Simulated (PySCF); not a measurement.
# C$_{4}$H$_{9}$ClOSi (SMILES [SiH3]OCC1(Cl)CC1): what the fields show

Input file:

```
{"job": {"kind": "uv", "xc": "wB97X-D", "basis": "def2-SVPD", "nstates": 8, "ntriplets": 3}, "charge": 0, "multiplicity": 1}
Si    -2.621680     0.222156     0.473563
O     -1.017293     0.109792     0.255480
C     -0.314173    -0.275405    -0.879004
C      1.174800    -0.224609    -0.601509
Cl     2.085005    -0.711609    -2.029385
C      1.761483     0.834178     0.273806
C      1.724012    -0.595486     0.737180
H     -2.614670     0.670531     1.855368
H     -3.272735    -1.075032     0.270595
H     -3.214404     1.181027    -0.462959
H     -0.594996    -1.296371    -1.172569
H     -0.550326     0.392076    -1.719447
H      2.714110     1.255743    -0.007077
H      1.072498     1.534023     0.721750
H      2.650908    -1.146644     0.772798
H      1.009863    -0.865425     1.499999
```

Command:

```sh
OMP_NUM_THREADS=1 python probes_run.py task.json out
```

Geometry: GFN2-xTB.

All numbers below come from wB97X-D/def2-SVPD, SCF density, gas phase in PySCF 2.14.0.

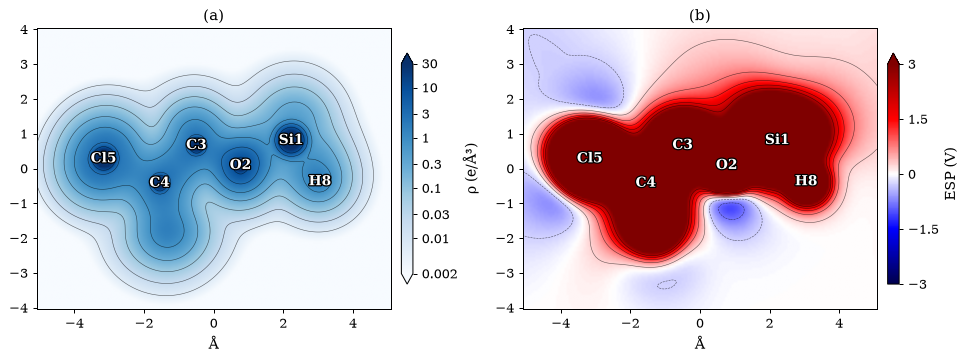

Figure 1. (a) electron density; (b) molecular electrostatic potential on the plane of atoms C3, C4 and Cl5.

What do the fields say about this system?

Answer. The plane passes through Si, O, C, Cl and H nuclei. C–O (1.39 Å): the density is about 2.1 e/Å³ at the midpoint, with its minimum of 1.8 e/Å³ about 0.5 Å from C. C–C (1.52 Å): the density is about 1.7 e/Å³ at the midpoint. Si–O (1.62 Å): ρ at the midpoint is about 1.1 e/Å³. C–Cl (1.76 Å): the density is about 1.4 e/Å³ at the midpoint. Si–H (1.45 Å): ρ at the midpoint is about 0.82 e/Å³. In this plane, outside the dense part of the molecule, the potential is most negative (−1.1 V) near O2.

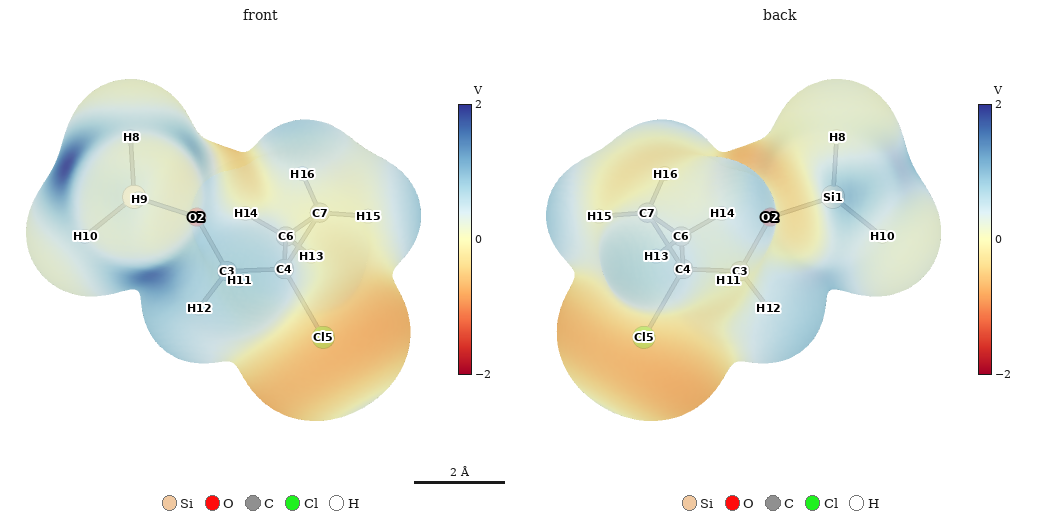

Figure 2. The molecular electrostatic potential painted on the density surface at 0.002 e/bohr³, seen from the front and from behind; the colour scale runs from red (negative) to blue (positive).

Which sites attract a positive test charge, and which a negative one?

Answer. A positive charge is drawn to the negative regions and a negative charge to the positive ones. The most negative region (about −0.7 V, or −16 kcal/mol for a unit charge) lies over Cl5, the most positive (about +1.7 V, or +39 kcal/mol for a unit charge) over Si1. Cl5 shows a σ-hole: about +0.2 V at the tip opposite its bond, against about −0.6 V, or −14 kcal/mol for a unit charge on its flanks.

The TDDFT wB97X-D/def2-SVPD run behind this (16 atoms in its input) needed 1.9 min (wall time) on one thread of Arm Neoverse N1, with a peak memory of 0.95 GiB. The host was shared with other jobs, which can slow a run.
